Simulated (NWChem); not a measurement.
## SiH$_{2}$S: single-point calculation

The run: single-point calculation of SiH$_{2}$S. Method and program: HF/6-311+G**, RHF (NWChem 7.3.0).

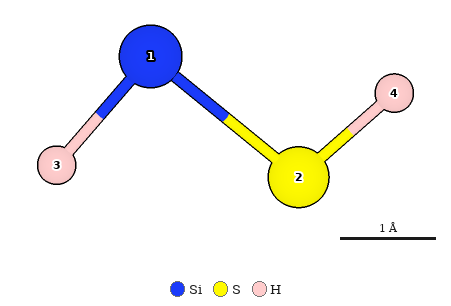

*The structure (ball-and-stick view, seen at a tilt; atoms are numbered from 1 in the order of the input).*

Bond lengths as drawn: H–S 1.35 Å, H–Si 1.52 Å and S–Si 2.12 Å.

**Input**
```
start h2ssi
memory total 2200 mb
geometry units au noautosym nocenter noautoz
   Si  6.41131162 -1.29281833  6.06016271
   S   4.89643157  0.44863988  2.79651121
   H   4.01277673 -0.59758809  7.49843326
   H   6.85609646 -0.00478101  1.24020836
end
basis spherical bse
   * library 6-311+G**
end
scf
   singlet
   rhf
   thresh 1e-08
   maxiter 80
   print low
end
task scf energy
```

Hardware: 1 thread of Intel Xeon @ 2.50GHz (Skylake/Cascade Lake), 16 GiB of memory available, shared host.

Command:
```bash
nwchem h2ssi.nw > h2ssi.out
```

**What the program printed**
```
Northwest Computational Chemistry Package (NWChem) 7.3.0
             --------------------------------------------------------

           Job information
           ---------------

    nwchem branch   = 7.3.0
    use scalapack   = T
    input           = h2ssi.nw
    prefix          = h2ssi.
    data base       = ./h2ssi.db
    status          = startup
    nproc           =        1

           Memory information
           ------------------

    heap     =     72089598 doubles =      550.0 Mbytes
    stack    =     72089595 doubles =      550.0 Mbytes
    global   =    144179200 doubles =     1100.0 Mbytes (distinct from heap & stack)
    total    =    288358393 doubles =     2200.0 Mbytes
    verify   = yes
    hardfail = no

           Directory information
           ---------------------

  0 permanent = .
  0 scratch   = .

                                NWChem Input Module
                                -------------------

                             Geometry "geometry" -> ""
                             -------------------------

 Output coordinates in a.u. (scale by  1.000000000 to convert to a.u.)

  No.       Tag          Charge          X              Y              Z
 ---- ---------------- ---------- -------------- -------------- --------------
    1 Si                  14.0000     6.41131162    -1.29281833     6.06016271
    2 S                   16.0000     4.89643157     0.44863988     2.79651121
    3 H                    1.0000     4.01277673    -0.59758809     7.49843326
    4 H                    1.0000     6.85609646    -0.00478101     1.24020836

      Atomic Mass
      -----------

      Si                27.976930
      S                 31.972070
      H                  1.007825

 Effective nuclear repulsion energy (a.u.)      73.3932152334

            Nuclear Dipole moment (a.u.)
            ----------------------------
        X                 Y               Z
 ---------------- ---------------- ----------------
   178.9701409900   -11.5235876400   138.3250989200

            XYZ format geometry
            -------------------
     4
 geometry
 Si                    3.39272025    -0.68413005     3.20690023
 S                     2.59108019     0.23741002     1.47985011
 H                     2.12347015    -0.31623002     3.96800028
 H                     3.62809026    -0.00253000     0.65629005

 ==============================================================================
                                internuclear distances
 ------------------------------------------------------------------------------
       center one      |      center two      | atomic units |       a.u.
 ------------------------------------------------------------------------------
    2 S                |   1 Si               |     3.99737  |     3.99737
    3 H                |   1 Si               |     2.88183  |     2.88183
    4 H                |   2 S                |     2.54322  |     2.54322
 ------------------------------------------------------------------------------
                         number of included internuclear distances:          3
 ==============================================================================

 ==============================================================================
                                 internuclear angles
 ------------------------------------------------------------------------------
        center 1       |       center 2       |       center 3       |  degrees
 ------------------------------------------------------------------------------
    2 S                |   1 Si               |   3 H                |    89.25
    1 Si               |   2 S                |   4 H                |    97.47
 ------------------------------------------------------------------------------
                            number of included internuclear angles:          2
 ==============================================================================

 Summary of "ao basis" -> "" (spherical)
 ------------------------------------------------------------------------------
       Tag                 Description            Shells   Functions and Types
 ---------------- ------------------------------  ------  ---------------------
 *                         6-311+G**                  on all atoms

                      Basis "ao basis" -> "ao basis" (spherical)
                      -----
  [basis functions not shown]

 Summary of "ao basis" -> "ao basis" (spherical)
 ------------------------------------------------------------------------------
       Tag                 Description            Shells   Functions and Types
 ---------------- ------------------------------  ------  ---------------------
 Si                        6-311+G**                14       30   7s6p1d
 S                         6-311+G**                14       30   7s6p1d
 H                         6-311+G**                 4        6   3s1p

                                 NWChem SCF Module
                                 -----------------

  ao basis        = "ao basis"
  functions       =    72
  atoms           =     4
  closed shells   =    16
  open shells     =     0
  charge          =   0.00
  wavefunction    = RHF
  input vectors   = atomic
  output vectors  = ./h2ssi.movecs
  use symmetry    = F
  symmetry adapt  = F

 Forming initial guess at       0.0s

 Starting SCF solution at       0.3s

       Final RHF  results
       ------------------

         Total SCF energy =   -687.618369151811
      One-electron energy =  -1097.917100679838
      Two-electron energy =    336.905516294604
 Nuclear repulsion energy =     73.393215233423

        Time for solution =      6.6s

 Task  times  cpu:        6.9s     wall:        6.9s
 Total times  cpu:        6.9s     wall:        6.9s
```

**Summary**

| quantity | value |
| --- | --- |
| outcome | converged |
| total energy | −687.618369 hartree |
| basis functions | 72 |
| wall time | 7.5 s |
| peak memory | 0.096 GiB |
